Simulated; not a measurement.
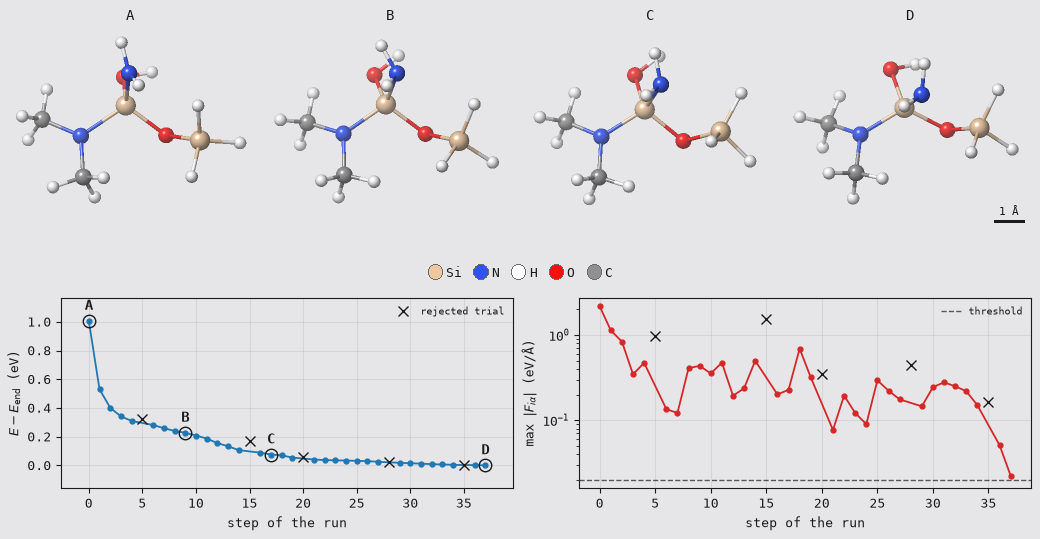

Frames of a relaxation of C2H12N2O2Si2, marked on the history of the run. The picture is a ball-and-stick view, seen at a tilt.

The run prepares the start of a later molecular dynamics calculation, from a guessed geometry.

The calculation used RKS LDA/STO-3G. Set-up: no spin polarisation; force threshold 0.02 eV/Å; at most 40 steps.

### Describe the path.

The relaxation stopped without meeting its thresholds, so the last structure isn't shown to be converged. The largest move after the best rigid fit is that of an H atom, 1.17 Å. By element the largest moves are H 1.17 Å, N 0.88 Å, O 0.70 Å, C 0.49 Å, Si 0.43 Å. Among the contacts that change: N–Si 3.277 → 2.331 Å, N–Si 1.819 → 1.720 Å, O–Si 1.680 → 1.745 Å, N–Si 1.820 → 1.787 Å. Bond angles that change, for instance: Si–O–Si 125.0° → 107.6°, N–Si–O 109.5° → 94.0°, H–N–H 120.0° → 105.9°. Among other motions, groups turn about O–Si by about 40°, N–Si by about 40°, C–N by about 35°. The energy falls by 1.006 eV in 32 accepted moves (37 points after the start). The largest force component goes from 2.2 to 0.022 eV/Å. The line search rejected the trial steps at points 5, 15, 20, 28, 35 of the run, counted from 0. From step 0 to 9: an H atom moves most (0.82 Å), energy −0.780 eV. From step 9 to 17: an H atom moves most (0.95 Å), energy −0.151 eV. From step 17 to 37: an H atom moves most (0.61 Å), energy −0.075 eV.

Limits of the set-up: STO-3G is a minimal basis, so the numbers are rough.

The LDA/STO-3G relaxation behind this (20 atoms in its input) lasted 3.1 min of wall time on one thread of Arm Neoverse V2, with a peak memory of 0.17 GiB. Launch command: `dft run input.yaml --threads 1 --pin off --max-ram 2048MiB --backend cpu --events-out ev --progress --plain --runs-dir out`. The host was shared, and the program was a development build.
